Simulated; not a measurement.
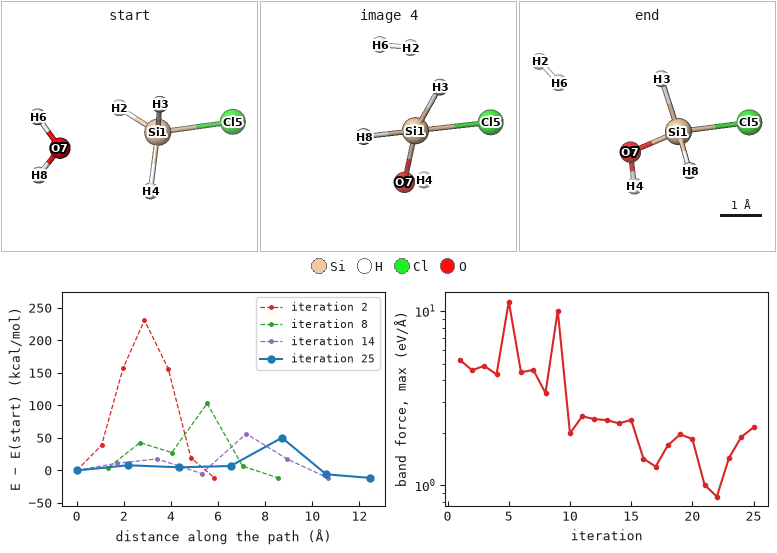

A search for the minimum-energy path of SiH5OCl, made up of SiH3Cl and H2O by the nudged elastic band. Images are numbered from 0 (start) to 6 (end). The plot follows the band through its iterations. The picture is a ball-and-stick view, seen from a free direction.

Method: RKS PBE0-D4/def2-SVP.

Input file:
```yaml
crystal:
  periodic: [false, false, false]
  atoms:
    - {symbol: Si, position_ang: [-0.648437, -0.037553, -0.785477]}
    - {symbol: H, position_ang: [0.518586, 0.802131, -1.133535]}
    - {symbol: H, position_ang: [-0.294946, -1.459434, -0.605341]}
    - {symbol: H, position_ang: [-1.433675, 0.518714, 0.335597]}
    - {symbol: Cl, position_ang: [-1.898510, 0.035563, -2.441896]}
    - {symbol: H, position_ang: [1.866451, -0.355738, 1.254214]}
    - {symbol: O, position_ang: [0.943505, -0.159232, 1.433888]}
    - {symbol: H, position_ang: [0.947027, 0.655549, 1.942550]}
basis:
  gaussian: {orbitals: def2-SVP}
hamiltonian: {xc: pbe0, dispersion: d4}
neb:
  images: 5
  climbing: true
  max_iterations: 30
  initial_path: idpp
  final_atoms:
    - {symbol: Si, position_ang: [-1.142738, -0.191988, 0.146413]}
    - {symbol: H, position_ang: [3.088077, -0.429505, -1.057246]}
    - {symbol: H, position_ang: [-0.827217, -1.297403, -0.776262]}
    - {symbol: H, position_ang: [0.297590, 1.127828, 1.275332]}
    - {symbol: Cl, position_ang: [-2.195624, 1.243272, -0.879426]}
    - {symbol: H, position_ang: [2.497748, -0.226120, -0.646588]}
    - {symbol: O, position_ang: [0.293566, 0.386057, 0.668163]}
    - {symbol: H, position_ang: [-2.011403, -0.612141, 1.269614]}
```

Command:
```bash
dft run in.yaml --threads 2 --pin off --events-out ev --progress --plain --max-ram 4352MiB
```

**Did the band converge, and can the barrier be trusted?**

The result isn't final. The run hit its time limit after 25 iterations, unconverged. The largest component of the band force went from 5.2 to 2.2 eV/Å. The barrier read from it is provisional: over the last two iterations the highest image moved from 42.6 kcal/mol to 50.3 kcal/mol. The largest force component is 0.28 eV/Å at the start and 0.47 eV/Å at the end; unless such forces sit on atoms held in place, that end is no minimum, and the barrier measured from it can be far off. The settings are unsound (end atoms swapped), so the numbers of this run aren't to be trusted. The first iteration put the highest image at 279.7 kcal/mol. The highest point, image 4, lies 50.3 kcal/mol above the start and 61.9 kcal/mol above the end; the end is at −11.6 kcal/mol relative to the start. The profile has 2 maxima (images 1, 4) with a dip at image 2 (+4.8 kcal/mol), which on an unconverged band is provisional.

Limits of the set-up: the start holds two separate molecules, 2.7 Å apart at their closest, whose relative position is a soft coordinate.

Cost: 2.5 min on 2 threads of Arm Neoverse V1, on a shared host.
